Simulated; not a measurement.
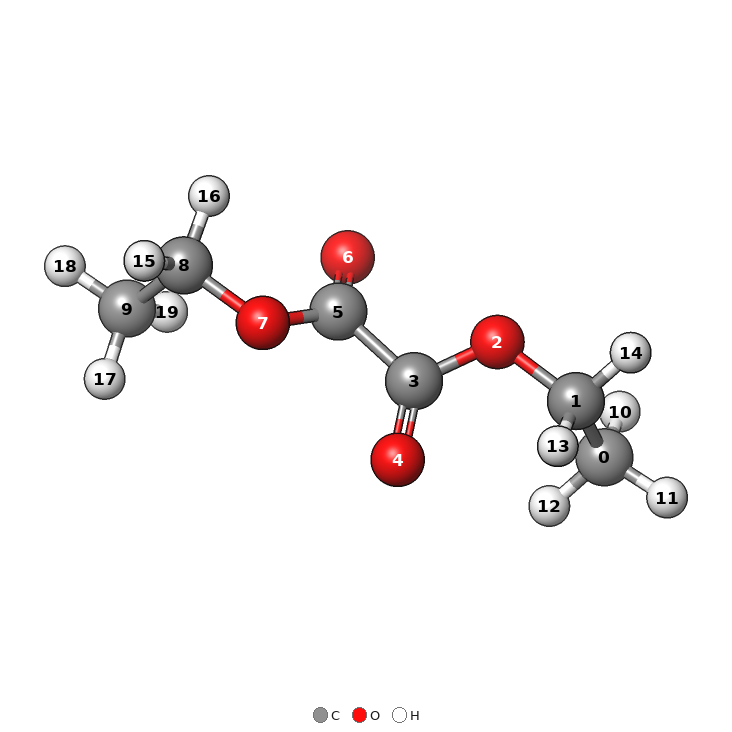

The structure as it stands in the input. Atoms are numbered from 0, in the order of the input.

Input file:

```yaml
crystal:
  periodic: [false, false, false]
  atoms:
    - {symbol: C, position_ang: [-1.753235, -0.869754, 3.084469]}
    - {symbol: C, position_ang: [-1.573181, 0.528983, 2.550176]}
    - {symbol: O, position_ang: [-0.441081, 0.602991, 1.666713]}
    - {symbol: C, position_ang: [-0.659264, 0.261002, 0.407890]}
    - {symbol: O, position_ang: [-1.704656, -0.080030, -0.067625]}
    - {symbol: C, position_ang: [0.648892, 0.314176, -0.386723]}
    - {symbol: O, position_ang: [1.706675, -0.022534, 0.063819]}
    - {symbol: O, position_ang: [0.416624, 0.739184, -1.617418]}
    - {symbol: C, position_ang: [1.549406, 0.771387, -2.502496]}
    - {symbol: C, position_ang: [1.779609, -0.576986, -3.137526]}
    - {symbol: H, position_ang: [-0.846447, -1.212552, 3.585743]}
    - {symbol: H, position_ang: [-2.572101, -0.882235, 3.807431]}
    - {symbol: H, position_ang: [-1.998676, -1.564357, 2.280256]}
    - {symbol: H, position_ang: [-2.460698, 0.867606, 2.012907]}
    - {symbol: H, position_ang: [-1.339494, 1.236141, 3.345748]}
    - {symbol: H, position_ang: [1.288957, 1.525884, -3.244465]}
    - {symbol: H, position_ang: [2.424744, 1.101925, -1.940770]}
    - {symbol: H, position_ang: [0.885205, -0.915036, -3.663655]}
    - {symbol: H, position_ang: [2.597334, -0.506626, -3.858459]}
    - {symbol: H, position_ang: [2.051394, -1.319169, -2.386013]}
basis:
  gaussian: {orbitals: "6-31G*"}
hamiltonian: {xc: {name: r2SCAN}}
md: {timestep: 0.5 fs, n_steps: 30, ensemble: nvt_langevin, temperature: 1000, initial_velocities: maxwell_boltzmann, friction: 0.01, seed: 189}
```

Command:

```sh
dft run in.yaml --threads 4 --pin off --events-out ev --progress --plain --max-ram 66560MiB --backend cpu
```

What the program printed (its end):

```
mean field -14564.39486548 eV, -535.2316392050 hartree, gradient 2.2e-5 eV, S^2 0.000000; 1 other end points of the search recorded, 0 dependent functions left out
the calculation of the forces begins
reference -14564.39487498 eV, -535.2316395540 hartree; 39, 39 occupied and 131, 131 virtual orbitals, 1974 factors
md step    30: t =    15.00 fs  T =   760.0 K  F+E_penalty+E_count = -14564.39486548 eV  E_kin = 1.964858 eV  (54 SCF iters)
Total energy: -14564.39487498 eV, -535.2316395540 hartree
Atom 0 at    -1.725342    -0.938507     2.985566 Å, force    -1.018650    -1.281145     1.986195 eV/Å
Atom 1 at    -1.643570     0.507570     2.584214 Å, force    -0.119041    -0.455337    -1.361286 eV/Å
Atom 2 at    -0.462383     0.664861     1.725036 Å, force    -1.185177     0.113847    -0.930517 eV/Å
Atom 3 at    -0.733800     0.286278     0.424835 Å, force     3.740139     0.783143     1.426982 eV/Å
Atom 4 at    -1.755609    -0.091941    -0.028905 Å, force    -1.729996    -0.474899    -0.796989 eV/Å
Atom 5 at     0.681688     0.332416    -0.324911 Å, force    -2.135354     0.955567    -2.153237 eV/Å
Atom 6 at     1.749236     0.078870     0.114998 Å, force     1.825897    -0.702900     1.492396 eV/Å
Atom 7 at     0.476047     0.728165    -1.611463 Å, force    -0.733050    -0.289720    -0.159479 eV/Å
Atom 8 at     1.605256     0.785723    -2.570983 Å, force    -1.851029    -0.687808    -0.835719 eV/Å
Atom 9 at     1.861529    -0.558546    -3.261966 Å, force     1.747900     0.026587    -1.981958 eV/Å
Atom 10 at    -0.806338    -1.477371     3.235497 Å, force     0.682584     0.697913    -0.432138 eV/Å
Atom 11 at    -2.218564    -1.001494     3.986371 Å, force    -0.277967     0.118264    -0.571627 eV/Å
Atom 12 at    -2.267553    -1.640882     2.330730 Å, force    -0.038892     0.688135    -0.223056 eV/Å
Atom 13 at    -2.550914     0.860206     2.063443 Å, force     0.246127    -0.524023    -0.388726 eV/Å
Atom 14 at    -1.594550     1.218630     3.378183 Å, force     0.972744     0.297014     0.999018 eV/Å
Atom 15 at     1.163279     1.378194    -3.442163 Å, force     0.949110     0.367036     1.739149 eV/Å
Atom 16 at     2.458010     1.116489    -1.967353 Å, force     0.118551     0.438186    -0.745551 eV/Å
Atom 17 at     0.950735    -1.060641    -3.767355 Å, force     1.366655     0.877974     1.044402 eV/Å
Atom 18 at     2.685376    -0.325117    -4.137082 Å, force    -2.075357    -0.440269     1.798160 eV/Å
Atom 19 at     2.436359    -1.212674    -2.601168 Å, force    -0.485195    -0.507564     0.093981 eV/Å
Dipole moment:    -0.050616     0.066670    -0.013993 e Å
```

Self-consistency was reached.

Cost: the run behind this (20 atoms in its input) took 1.9 min of wall time on 4 threads of AMD EPYC 7R13. The host was shared with other jobs. The program was a development build.
